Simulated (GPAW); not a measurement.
## Atomisation calculation, with input and output: ZnHBr

- system: ZnHBr, SMILES [ZnH][Br]
- method: PBE/plane waves, scalar-relativistic datasets (GPAW 26.7.0)

The geometry comes from this level: PBE0-D4/def2-TZVP.

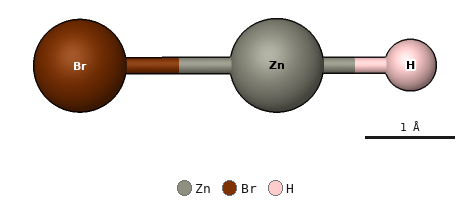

**Figure 1.** The structure as given in the input (ball-and-stick view, seen on its broad side). Sticks mark near contacts. Bond lengths as drawn: Br–Zn 2.24 Å and H–Zn 1.52 Å.

The input (calc.py)
```python
from ase import Atoms
from ase.io import read
from gpaw import GPAW, PW

# Geometry
molecule = read("run.xyz")
molecule.center(vacuum=4.5)

# DFT calculator
dft = GPAW(mode={"name": "pw", "ecut": 600},
           xc="PBE",
           maxiter=100,
           symmetry="off",
           txt="run.txt")
molecule.calc = dft

e = molecule.get_potential_energy()
e_mol = {"PBE": e}

# Spin-polarised atoms
e_atom = {}
for symbol in sorted(set(molecule.symbols)):
    atom = Atoms(symbol, cell=molecule.cell, pbc=molecule.pbc)
    atom.center()
    atom.calc = GPAW(mode={"name": "pw", "ecut": 600},
                     xc="PBE",
                     maxiter=150,
                     symmetry="off",
                     hund=True,
                     txt=f'{symbol}_atom.txt')
    e = atom.get_potential_energy()
    e_atom[symbol] = {"PBE": e}

atomisation = {xc: sum(e_atom[x][xc] for x in molecule.symbols) - e_mol[xc] for xc in e_mol}
for xc, de in atomisation.items():
    print(f'{xc:32} {de:9.3f} eV')
```

File run.xyz
```
3

Zn    -0.193800    -0.111300    -0.118200
Br     1.589400     0.729900     0.948500
H     -1.406500    -0.683300    -0.843500
```

Machine: 1 thread of AMD EPYC (Zen 3), 192 GiB of memory available, shared host.

Command:
```bash
python3 calc.py
```

Log
```
PBE                                  5.174 eV
```

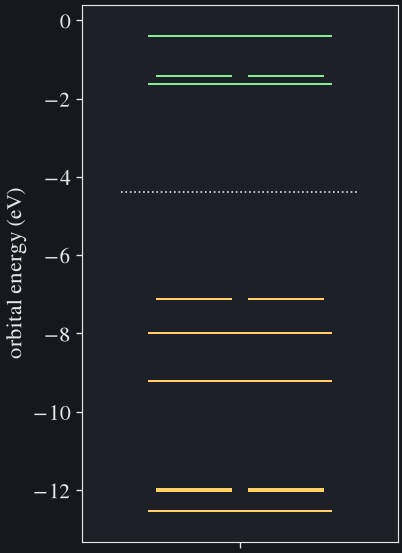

**Figure 2.** Orbital energies near the frontier; the dotted line parts filled from empty levels, and levels within 0.02 eV of each other stand side by side. Highest filled −7.13 eV, lowest empty −1.64 eV, 5.49 eV apart.

Key numbers

| quantity | value |
| --- | --- |
| outcome | converged |
| energy relative to the program's reference atoms | −6.5988 eV |
| atomisation energy | 5.174 eV |
| HOMO | −7.13 eV |
| LUMO | −1.64 eV |
| dipole moment | 1.53 D |
| wall time | 1.9 min |
| peak memory | 1.7 GiB |
